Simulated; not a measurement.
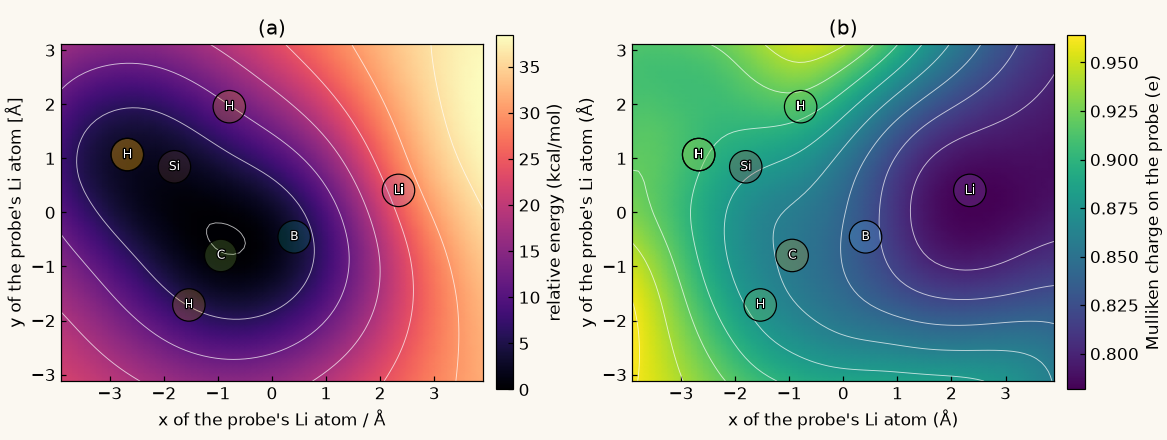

CH₄BLiSi (SMILES [Li][B]=C[SiH3]) with the probe Li+. The probe is moved over a plane parallel to the molecule's main plane, 3.30 Å above it. First axis: x of the probe's Li atom. Second axis: y of the probe's Li atom. Nothing is relaxed (molecule and probe rigid). The grid has 11 × 9 points. Points are written as (first, second). Energies are in kcal/mol, from the lowest grid point. Theory: RKS PBE-D4/def2-TZVP.

Panel (a) is the energy and panel (b) the computed Mulliken charge on the probe on the same grid.

Drawn: a smooth colour map with a few white contour lines, labelled circles for the molecule's atoms, projected on the plane. Between grid points the surface is interpolated.

### How does the Mulliken charge on the probe vary over the map, and what is it at the lowest grid point?

Leaving out the highest fifth of the energies, it runs from 0.78 e at (2.34 Å, 0.00 Å) [nearest 1 Li at 3.32 Å] to 0.96 e at (−3.90 Å, −2.34 Å). At the lowest grid point, (−0.78 Å, −0.78 Å) [nearest 1 C at 3.30 Å and 1 H at 3.38 Å], it is 0.85 e.

Timing: the run behind this (9 atoms in its input) took 10 min (wall time) on one thread of Arm Neoverse V1. Launch command: `dft run input.yaml --threads 1 --pin off --max-ram 2560MiB --backend cpu --events-out ev --progress --plain --runs-dir out`. The host was shared, and the program was a development build.
